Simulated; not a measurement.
Molecular dynamics, with input and output: CH₈OSi₂ (part 1 of 3)

System: CH₈OSi₂.
Method: RHF/def2-SVP.

It belongs to a series of runs on one base structure; here: dynamics from the last frame of an earlier run.

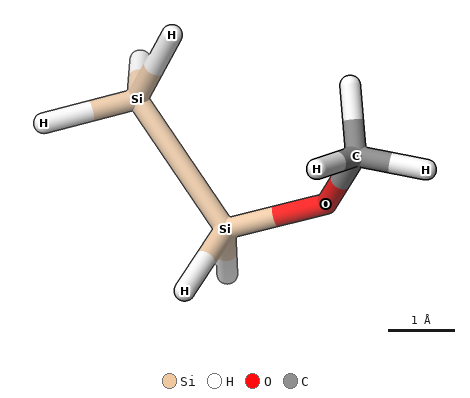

*The structure as given in the input (stick view, seen at a tilt).*

Bond lengths as drawn: C–H 1.08 to 1.11 Å, C–O 1.39 Å, H–Si 1.49 to 1.51 Å, O–Si 1.64 Å and Si–Si 2.41 Å.

## Summary

```tsv
quantity	value
outcome	finished
mean temperature over the second half	856 K
trajectory	100 steps, 50 fs
ensemble	nvt_nose_hoover
temperature in the input	2000.0 K
time step	0.5 fs
potential energy (last step)	−18910.4369 eV
mean-field energy (last step)	−18910.4369 eV
largest force (length of the vector) (last step)	3.658 eV/Å
hardware	1 thread of Arm Neoverse V1, 24 GiB of memory available, shared host
wall time	3.9 min
peak memory	0.19 GiB
```

## Remarks

So short a trajectory is not equilibrated. The temperature stays far from the 2000 K of the thermostat over the second half: the run isn't equilibrated.

## The input
```yaml
crystal:
  periodic: [false, false, false]
  atoms:
    - { symbol: Si, position_ang: [-0.085196, 0.002293, -0.152636] }
    - { symbol: Si, position_ang: [0.059566, -0.074784, 2.250966] }
    - { symbol: H, position_ang: [-1.223546, -0.654648, 2.757259] }
    - { symbol: H, position_ang: [1.206348, -0.991422, 2.531182] }
    - { symbol: H, position_ang: [0.268839, 1.251774, 2.911014] }
    - { symbol: O, position_ang: [1.398515, -0.102292, -0.84013] }
    - { symbol: C, position_ang: [2.350572, -1.11271, -0.72181] }
    - { symbol: H, position_ang: [1.892206, -2.125491, -0.675634] }
    - { symbol: H, position_ang: [3.066759, -1.039515, -1.547157] }
    - { symbol: H, position_ang: [2.922507, -1.043369, 0.193587] }
    - { symbol: H, position_ang: [-0.661373, 1.33006, -0.485654] }
    - { symbol: H, position_ang: [-1.008346, -1.063029, -0.686805] }
basis:
  gaussian: { orbitals: def2-SVP }
hamiltonian:
  xc: hf
md:
  timestep: 0.5
  n_steps: 100
  ensemble: nvt_nose_hoover
  temperature: 2000.0
  initial_velocities: maxwell_boltzmann
  seed: 164237
```

Run as:
```bash
dft run input.yaml --threads 1 --pin off --max-ram 2048MiB --backend cpu --events-out ev --progress --plain --runs-dir out
```

## The program's output
```
Engine: dft, aarch64-unknown-linux-gnu
Functional definition: HF
  exchange = exact_x
  correlation = 0
1091 factors; integrals over basis functions are off by at most 2.9e-4 eV
mean field evaluation 1: about -18909.2807 eV, gradient 2.9e1 eV
mean field evaluation 2: about -18909.3306 eV, gradient 2.9e1 eV
mean field evaluation 4: about -18911.6547 eV, gradient 3.7e0 eV
mean field evaluation 8: about -18911.7013 eV, gradient 1.3e-1 eV
mean field -18911.70139351 eV, -694.9922073999 hartree, gradient 2.4e-5 eV, S^2 0.000000; 0 other end points of the search recorded, 0 dependent functions left out
the calculation of the forces begins
reference -18911.70139351 eV, -694.9922073999 hartree; 25, 25 occupied and 79, 79 virtual orbitals, 1091 factors
md step     0: t =     0.00 fs  T =  2000.0 K  F+E_penalty+E_count = -18911.70139351 eV  E_kin = 2.585200 eV  conserved = -18909.11619353 eV  (32 SCF iters)
these checks for a lower state are left out or cut short: starts, cluster_reference, orbital_swaps, neighbouring_geometries, increment
1091 factors; integrals over basis functions are off by at most 3.3e-4 eV
mean field evaluation 16: about -18911.6873 eV, gradient 1.9e-4 eV
mean field -18911.68729144 eV, -694.9916891582 hartree, gradient 1.8e-5 eV, S^2 0.000000; 0 other end points of the search recorded, 0 dependent functions left out
the calculation of the forces begins
reference -18911.68729144 eV, -694.9916891582 hartree; 25, 25 occupied and 79, 79 virtual orbitals, 1091 factors
md step     1: t =     0.50 fs  T =  1989.6 K  F+E_penalty+E_count = -18911.68729144 eV  E_kin = 2.571732 eV  conserved = -18909.11555952 eV  (31 SCF iters)
[... from here on the SCF iterations and repeated set-up lines of each step are left out, up to the last step ...]
md step     2: t =     1.00 fs  T =  1938.5 K  F+E_penalty+E_count = -18911.62026509 eV  E_kin = 2.505649 eV  conserved = -18909.11461704 eV  (31 SCF iters)
md step     3: t =     1.50 fs  T =  1857.7 K  F+E_penalty+E_count = -18911.51489262 eV  E_kin = 2.401288 eV  conserved = -18909.11361057 eV  (31 SCF iters)
md step     4: t =     2.00 fs  T =  1759.6 K  F+E_penalty+E_count = -18911.38708450 eV  E_kin = 2.274402 eV  conserved = -18909.11270222 eV  (32 SCF iters)
md step     5: t =     2.50 fs  T =  1655.1 K  F+E_penalty+E_count = -18911.25137567 eV  E_kin = 2.139430 eV  conserved = -18909.11199041 eV  (32 SCF iters)
md step     6: t =     3.00 fs  T =  1553.3 K  F+E_penalty+E_count = -18911.11923240 eV  E_kin = 2.007787 eV  conserved = -18909.11153274 eV  (32 SCF iters)
md step     7: t =     3.50 fs  T =  1459.7 K  F+E_penalty+E_count = -18910.99806890 eV  E_kin = 1.886862 eV  conserved = -18909.11135481 eV  (31 SCF iters)
md step     8: t =     4.00 fs  T =  1376.8 K  F+E_penalty+E_count = -18910.89081446 eV  E_kin = 1.779590 eV  conserved = -18909.11145506 eV  (32 SCF iters)
md step     9: t =     4.50 fs  T =  1303.2 K  F+E_penalty+E_count = -18910.79601781 eV  E_kin = 1.684562 eV  conserved = -18909.11179013 eV  (32 SCF iters)
md step    10: t =     5.00 fs  T =  1235.4 K  F+E_penalty+E_count = -18910.70866005 eV  E_kin = 1.596864 eV  conserved = -18909.11225806 eV  (30 SCF iters)
md step    11: t =     5.50 fs  T =  1168.1 K  F+E_penalty+E_count = -18910.62192631 eV  E_kin = 1.509860 eV  conserved = -18909.11267918 eV  (31 SCF iters)
md step    12: t =     6.00 fs  T =  1097.1 K  F+E_penalty+E_count = -18910.53015048 eV  E_kin = 1.418133 eV  conserved = -18909.11280275 eV  (31 SCF iters)
md step    13: t =     6.50 fs  T =  1022.2 K  F+E_penalty+E_count = -18910.43270779 eV  E_kin = 1.321302 eV  conserved = -18909.11238321 eV  (31 SCF iters)
md step    14: t =     7.00 fs  T =   949.5 K  F+E_penalty+E_count = -18910.33753060 eV  E_kin = 1.227351 eV  conserved = -18909.11136733 eV  (32 SCF iters)
md step    15: t =     7.50 fs  T =   891.8 K  F+E_penalty+E_count = -18910.26140776 eV  E_kin = 1.152714 eV  conserved = -18909.11010898 eV  (31 SCF iters)
md step    16: t =     8.00 fs  T =   863.8 K  F+E_penalty+E_count = -18910.22417289 eV  E_kin = 1.116507 eV  conserved = -18909.10932897 eV  (32 SCF iters)
md step    17: t =     8.50 fs  T =   874.4 K  F+E_penalty+E_count = -18910.23786028 eV  E_kin = 1.130189 eV  conserved = -18909.10961239 eV  (32 SCF iters)
md step    18: t =     9.00 fs  T =   920.3 K  F+E_penalty+E_count = -18910.29821209 eV  E_kin = 1.189625 eV  conserved = -18909.11084768 eV  (32 SCF iters)
md step    19: t =     9.50 fs  T =   987.7 K  F+E_penalty+E_count = -18910.38632442 eV  E_kin = 1.276657 eV  conserved = -18909.11230141 eV  (31 SCF iters)
md step    20: t =    10.00 fs  T =  1059.2 K  F+E_penalty+E_count = -18910.47933394 eV  E_kin = 1.369132 eV  conserved = -18909.11327021 eV  (32 SCF iters)
md step    21: t =    10.50 fs  T =  1122.6 K  F+E_penalty+E_count = -18910.56106756 eV  E_kin = 1.451093 eV  conserved = -18909.11353877 eV  (31 SCF iters)
md step    22: t =    11.00 fs  T =  1173.3 K  F+E_penalty+E_count = -18910.62584692 eV  E_kin = 1.516657 eV  conserved = -18909.11330910 eV  (31 SCF iters)
md step    23: t =    11.50 fs  T =  1212.9 K  F+E_penalty+E_count = -18910.67598708 eV  E_kin = 1.567820 eV  conserved = -18909.11289593 eV  (31 SCF iters)
md step    24: t =    12.00 fs  T =  1245.6 K  F+E_penalty+E_count = -18910.71720624 eV  E_kin = 1.610069 eV  conserved = -18909.11252424 eV  (31 SCF iters)
md step    25: t =    12.50 fs  T =  1275.6 K  F+E_penalty+E_count = -18910.75507089 eV  E_kin = 1.648875 eV  conserved = -18909.11228994 eV  (30 SCF iters)
md step    26: t =    13.00 fs  T =  1305.8 K  F+E_penalty+E_count = -18910.79326156 eV  E_kin = 1.687900 eV  conserved = -18909.11221015 eV  (31 SCF iters)
md step    27: t =    13.50 fs  T =  1337.2 K  F+E_penalty+E_count = -18910.83307215 eV  E_kin = 1.728443 eV  conserved = -18909.11228119 eV  (31 SCF iters)
md step    28: t =    14.00 fs  T =  1368.8 K  F+E_penalty+E_count = -18910.87334827 eV  E_kin = 1.769348 eV  conserved = -18909.11250374 eV  (31 SCF iters)
md step    29: t =    14.50 fs  T =  1397.9 K  F+E_penalty+E_count = -18910.91045652 eV  E_kin = 1.806978 eV  conserved = -18909.11288107 eV  (31 SCF iters)
md step    30: t =    15.00 fs  T =  1419.8 K  F+E_penalty+E_count = -18910.93831356 eV  E_kin = 1.835262 eV  conserved = -18909.11339820 eV  (31 SCF iters)
md step    31: t =    15.50 fs  T =  1428.2 K  F+E_penalty+E_count = -18910.94879484 eV  E_kin = 1.846134 eV  conserved = -18909.11398881 eV  (31 SCF iters)
md step    32: t =    16.00 fs  T =  1416.4 K  F+E_penalty+E_count = -18910.93297150 eV  E_kin = 1.830801 eV  conserved = -18909.11450625 eV  (31 SCF iters)
md step    33: t =    16.50 fs  T =  1378.8 K  F+E_penalty+E_count = -18910.88358588 eV  E_kin = 1.782231 eV  conserved = -18909.11470742 eV  (31 SCF iters)
md step    34: t =    17.00 fs  T =  1314.4 K  F+E_penalty+E_count = -18910.79888582 eV  E_kin = 1.698948 eV  conserved = -18909.11429818 eV  (31 SCF iters)
md step    35: t =    17.50 fs  T =  1229.4 K  F+E_penalty+E_count = -18910.68690585 eV  E_kin = 1.589129 eV  conserved = -18909.11311844 eV  (32 SCF iters)
md step    36: t =    18.00 fs  T =  1138.9 K  F+E_penalty+E_count = -18910.56727613 eV  E_kin = 1.472115 eV  conserved = -18909.11144590 eV  (32 SCF iters)
md step    37: t =    18.50 fs  T =  1062.5 K  F+E_penalty+E_count = -18910.46633003 eV  E_kin = 1.373423 eV  conserved = -18909.11010085 eV  (32 SCF iters)
md step    38: t =    19.00 fs  T =  1015.6 K  F+E_penalty+E_count = -18910.40465145 eV  E_kin = 1.312787 eV  conserved = -18909.10994773 eV  (32 SCF iters)
md step    39: t =    19.50 fs  T =   999.9 K  F+E_penalty+E_count = -18910.38458001 eV  E_kin = 1.292467 eV  conserved = -18909.11109238 eV  (32 SCF iters)
md step    40: t =    20.00 fs  T =  1002.6 K  F+E_penalty+E_count = -18910.38876367 eV  E_kin = 1.295909 eV  conserved = -18909.11275725 eV  (32 SCF iters)
md step    41: t =    20.50 fs  T =  1004.4 K  F+E_penalty+E_count = -18910.39139147 eV  E_kin = 1.298235 eV  conserved = -18909.11401736 eV  (35 SCF iters)
md step    42: t =    21.00 fs  T =   989.8 K  F+E_penalty+E_count = -18910.37197588 eV  E_kin = 1.279363 eV  conserved = -18909.11445969 eV  (31 SCF iters)
md step    43: t =    21.50 fs  T =   952.2 K  F+E_penalty+E_count = -18910.32214514 eV  E_kin = 1.230793 eV  conserved = -18909.11419091 eV  (31 SCF iters)
md step    44: t =    22.00 fs  T =   893.6 K  F+E_penalty+E_count = -18910.24471454 eV  E_kin = 1.155013 eV  conserved = -18909.11351597 eV  (31 SCF iters)
md step    45: t =    22.50 fs  T =   821.2 K  F+E_penalty+E_count = -18910.14939969 eV  E_kin = 1.061456 eV  conserved = -18909.11269610 eV  (31 SCF iters)
md step    46: t =    23.00 fs  T =   744.6 K  F+E_penalty+E_count = -18910.04876875 eV  E_kin = 0.962516 eV  conserved = -18909.11189255 eV  (32 SCF iters)
md step    47: t =    23.50 fs  T =   673.7 K  F+E_penalty+E_count = -18909.95554588 eV  E_kin = 0.870822 eV  conserved = -18909.11119681 eV  (32 SCF iters)
md step    48: t =    24.00 fs  T =   617.0 K  F+E_penalty+E_count = -18909.88096169 eV  E_kin = 0.797547 eV  conserved = -18909.11067391 eV  (32 SCF iters)
md step    49: t =    24.50 fs  T =   581.1 K  F+E_penalty+E_count = -18909.83353470 eV  E_kin = 0.751158 eV  conserved = -18909.11039370 eV  (30 SCF iters)
md step    50: t =    25.00 fs  T =   569.6 K  F+E_penalty+E_count = -18909.81787490 eV  E_kin = 0.736214 eV  conserved = -18909.11043336 eV  (32 SCF iters)
md step    51: t =    25.50 fs  T =   581.9 K  F+E_penalty+E_count = -18909.83350991 eV  E_kin = 0.752221 eV  conserved = -18909.11084446 eV  (32 SCF iters)
md step    52: t =    26.00 fs  T =   613.5 K  F+E_penalty+E_count = -18909.87418675 eV  E_kin = 0.792975 eV  conserved = -18909.11160850 eV  (32 SCF iters)
md step    53: t =    26.50 fs  T =   655.3 K  F+E_penalty+E_count = -18909.92836425 eV  E_kin = 0.847102 eV  conserved = -18909.11258272 eV  (32 SCF iters)
md step    54: t =    27.00 fs  T =   696.7 K  F+E_penalty+E_count = -18909.98164624 eV  E_kin = 0.900506 eV  conserved = -18909.11347365 eV  (31 SCF iters)
md step    55: t =    27.50 fs  T =   728.0 K  F+E_penalty+E_count = -18910.02146445 eV  E_kin = 0.941022 eV  conserved = -18909.11387647 eV  (31 SCF iters)
md step    56: t =    28.00 fs  T =   746.1 K  F+E_penalty+E_count = -18910.04320103 eV  E_kin = 0.964351 eV  conserved = -18909.11345280 eV  (31 SCF iters)
md step    57: t =    28.50 fs  T =   757.0 K  F+E_penalty+E_count = -18910.05488278 eV  E_kin = 0.978456 eV  conserved = -18909.11225412 eV  (31 SCF iters)
md step    58: t =    29.00 fs  T =   775.1 K  F+E_penalty+E_count = -18910.07573063 eV  E_kin = 1.001890 eV  conserved = -18909.11094828 eV  (31 SCF iters)
md step    59: t =    29.50 fs  T =   815.2 K  F+E_penalty+E_count = -18910.12578902 eV  E_kin = 1.053757 eV  conserved = -18909.11050296 eV  (31 SCF iters)
md step    60: t =    30.00 fs  T =   882.2 K  F+E_penalty+E_count = -18910.21171853 eV  E_kin = 1.140320 eV  conserved = -18909.11135818 eV  (31 SCF iters)
md step    61: t =    30.50 fs  T =   966.3 K  F+E_penalty+E_count = -18910.32039536 eV  E_kin = 1.249005 eV  conserved = -18909.11300654 eV  (31 SCF iters)
md step    62: t =    31.00 fs  T =  1048.4 K  F+E_penalty+E_count = -18910.42617943 eV  E_kin = 1.355130 eV  conserved = -18909.11450735 eV  (31 SCF iters)
md step    63: t =    31.50 fs  T =  1110.2 K  F+E_penalty+E_count = -18910.50481279 eV  E_kin = 1.435031 eV  conserved = -18909.11524868 eV  (31 SCF iters)
md step    64: t =    32.00 fs  T =  1141.5 K  F+E_penalty+E_count = -18910.54311849 eV  E_kin = 1.475556 eV  conserved = -18909.11515979 eV  (34 SCF iters)
md step    65: t =    32.50 fs  T =  1142.0 K  F+E_penalty+E_count = -18910.54080175 eV  E_kin = 1.476110 eV  conserved = -18909.11448531 eV  (31 SCF iters)
md step    66: t =    33.00 fs  T =  1118.4 K  F+E_penalty+E_count = -18910.50716430 eV  E_kin = 1.445632 eV  conserved = -18909.11353386 eV  (31 SCF iters)
md step    67: t =    33.50 fs  T =  1081.6 K  F+E_penalty+E_count = -18910.45641261 eV  E_kin = 1.398032 eV  conserved = -18909.11256542 eV  (31 SCF iters)
md step    68: t =    34.00 fs  T =  1042.9 K  F+E_penalty+E_count = -18910.40348148 eV  E_kin = 1.348043 eV  conserved = -18909.11176675 eV  (31 SCF iters)
md step    69: t =    34.50 fs  T =  1012.0 K  F+E_penalty+E_count = -18910.36092634 eV  E_kin = 1.308105 eV  conserved = -18909.11125643 eV  (32 SCF iters)
md step    70: t =    35.00 fs  T =   995.1 K  F+E_penalty+E_count = -18910.33688514 eV  E_kin = 1.286318 eV  conserved = -18909.11109544 eV  (31 SCF iters)
md step    71: t =    35.50 fs  T =   994.4 K  F+E_penalty+E_count = -18910.33397075 eV  E_kin = 1.285304 eV  conserved = -18909.11130541 eV  (32 SCF iters)
md step    72: t =    36.00 fs  T =  1007.2 K  F+E_penalty+E_count = -18910.34891536 eV  E_kin = 1.301846 eV  conserved = -18909.11186691 eV  (31 SCF iters)
md step    73: t =    36.50 fs  T =  1026.8 K  F+E_penalty+E_count = -18910.37291638 eV  E_kin = 1.327225 eV  conserved = -18909.11271894 eV  (31 SCF iters)
md step    74: t =    37.00 fs  T =  1043.1 K  F+E_penalty+E_count = -18910.39275470 eV  E_kin = 1.348352 eV  conserved = -18909.11373495 eV  (31 SCF iters)
md step    75: t =    37.50 fs  T =  1044.4 K  F+E_penalty+E_count = -18910.39302005 eV  E_kin = 1.350030 eV  conserved = -18909.11468259 eV  (31 SCF iters)
md step    76: t =    38.00 fs  T =  1020.3 K  F+E_penalty+E_count = -18910.35995305 eV  E_kin = 1.318812 eV  conserved = -18909.11520240 eV  (31 SCF iters)
md step    77: t =    38.50 fs  T =   965.9 K  F+E_penalty+E_count = -18910.28705078 eV  E_kin = 1.248539 eV  conserved = -18909.11488813 eV  (31 SCF iters)
md step    78: t =    39.00 fs  T =   886.5 K  F+E_penalty+E_count = -18910.18094477 eV  E_kin = 1.145945 eV  conserved = -18909.11356822 eV  (31 SCF iters)
md step    79: t =    39.50 fs  T =   798.5 K  F+E_penalty+E_count = -18910.06324650 eV  E_kin = 1.032156 eV  conserved = -18909.11168706 eV  (31 SCF iters)
md step    80: t =    40.00 fs  T =   723.7 K  F+E_penalty+E_count = -18909.96324167 eV  E_kin = 0.935417 eV  conserved = -18909.11028486 eV  (31 SCF iters)
md step    81: t =    40.50 fs  T =   678.0 K  F+E_penalty+E_count = -18909.90245190 eV  E_kin = 0.876433 eV  conserved = -18909.11022723 eV  (31 SCF iters)
md step    82: t =    41.00 fs  T =   662.8 K  F+E_penalty+E_count = -18909.88215916 eV  E_kin = 0.856685 eV  conserved = -18909.11138549 eV  (31 SCF iters)
md step    83: t =    41.50 fs  T =   665.2 K  F+E_penalty+E_count = -18909.88508021 eV  E_kin = 0.859884 eV  conserved = -18909.11282516 eV  (31 SCF iters)
md step    84: t =    42.00 fs  T =   668.7 K  F+E_penalty+E_count = -18909.88873480 eV  E_kin = 0.864421 eV  conserved = -18909.11370002 eV  (31 SCF iters)
md step    85: t =    42.50 fs  T =   662.0 K  F+E_penalty+E_count = -18909.87823650 eV  E_kin = 0.855656 eV  conserved = -18909.11375020 eV  (31 SCF iters)
md step    86: t =    43.00 fs  T =   642.7 K  F+E_penalty+E_count = -18909.85092630 eV  E_kin = 0.830706 eV  conserved = -18909.11317065 eV  (34 SCF iters)
md step    87: t =    43.50 fs  T =   616.2 K  F+E_penalty+E_count = -18909.81406664 eV  E_kin = 0.796462 eV  conserved = -18909.11230181 eV  (31 SCF iters)
md step    88: t =    44.00 fs  T =   591.7 K  F+E_penalty+E_count = -18909.77992273 eV  E_kin = 0.764889 eV  conserved = -18909.11143722 eV  (32 SCF iters)
md step    89: t =    44.50 fs  T =   579.1 K  F+E_penalty+E_count = -18909.76121956 eV  E_kin = 0.748541 eV  conserved = -18909.11076455 eV  (32 SCF iters)
md step    90: t =    45.00 fs  T =   586.0 K  F+E_penalty+E_count = -18909.76804989 eV  E_kin = 0.757463 eV  conserved = -18909.11037690 eV  (32 SCF iters)
md step    91: t =    45.50 fs  T =   617.0 K  F+E_penalty+E_count = -18909.80620323 eV  E_kin = 0.797474 eV  conserved = -18909.11030900 eV  (32 SCF iters)
md step    92: t =    46.00 fs  T =   672.6 K  F+E_penalty+E_count = -18909.87646415 eV  E_kin = 0.869426 eV  conserved = -18909.11056780 eV  (32 SCF iters)
md step    93: t =    46.50 fs  T =   749.7 K  F+E_penalty+E_count = -18909.97443668 eV  E_kin = 0.969004 eV  conserved = -18909.11114598 eV  (32 SCF iters)
md step    94: t =    47.00 fs  T =   840.8 K  F+E_penalty+E_count = -18910.09068973 eV  E_kin = 1.086863 eV  conserved = -18909.11201721 eV  (32 SCF iters)
md step    95: t =    47.50 fs  T =   935.5 K  F+E_penalty+E_count = -18910.21135300 eV  E_kin = 1.209251 eV  conserved = -18909.11309658 eV  (31 SCF iters)
md step    96: t =    48.00 fs  T =  1020.9 K  F+E_penalty+E_count = -18910.31971393 eV  E_kin = 1.319651 eV  conserved = -18909.11418435 eV  (31 SCF iters)
md step    97: t =    48.50 fs  T =  1084.8 K  F+E_penalty+E_count = -18910.39961910 eV  E_kin = 1.402221 eV  conserved = -18909.11492206 eV  (31 SCF iters)
md step    98: t =    49.00 fs  T =  1119.8 K  F+E_penalty+E_count = -18910.44114910 eV  E_kin = 1.447417 eV  conserved = -18909.11485557 eV  (31 SCF iters)
md step    99: t =    49.50 fs  T =  1128.2 K  F+E_penalty+E_count = -18910.44726802 eV  E_kin = 1.458369 eV  conserved = -18909.11372991 eV  (31 SCF iters)
these checks for a lower state are left out or cut short: starts, cluster_reference, orbital_swaps, neighbouring_geometries, increment
1091 factors; integrals over basis functions are off by at most 4.2e-4 eV
mean field -18910.43691531 eV, -694.9457386829 hartree, gradient 2.2e-5 eV, S^2 0.000000; 0 other end points of the search recorded, 0 dependent functions left out
the calculation of the forces begins
reference -18910.43691531 eV, -694.9457386829 hartree; 25, 25 occupied and 79, 79 virtual orbitals, 1091 factors
1091 factors; integrals over basis functions are off by at most 4.2e-4 eV
mean field evaluation 768: about -18907.9377 eV, gradient 3.0e1 eV
mean field -18910.43691531 eV, -694.9457386829 hartree, gradient 2.2e-5 eV, S^2 0.000000; 1 other end points of the search recorded, 0 dependent functions left out
the calculation of the forces begins
reference -18910.43691531 eV, -694.9457386829 hartree; 25, 25 occupied and 79, 79 virtual orbitals, 1091 factors
md step   100: t =    50.00 fs  T =  1124.5 K  F+E_penalty+E_count = -18910.43691531 eV  E_kin = 1.453578 eV  conserved = -18909.11191976 eV  (34 SCF iters)
```
